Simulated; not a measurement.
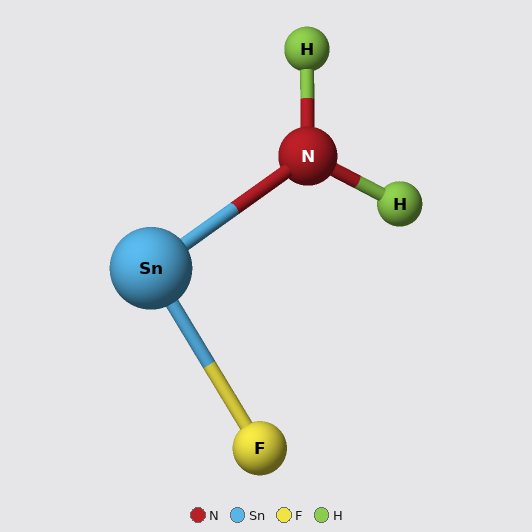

The computed structure is the end point of a PBE0-D4/def2-TZVP optimisation. No frequency run is at hand to confirm it as a minimum. Properties computed with RHF-CCSD(T), frozen core/def2-TZVPP, core potentials on Sn.

**Give the T1 diagnostic at this level.**

0.017.

Run time: the CCSD(T)/def2-TZVPP run behind this (5 atoms in its input) took 47 s (wall time) on 2 threads (processor not recorded). The program was a development build.
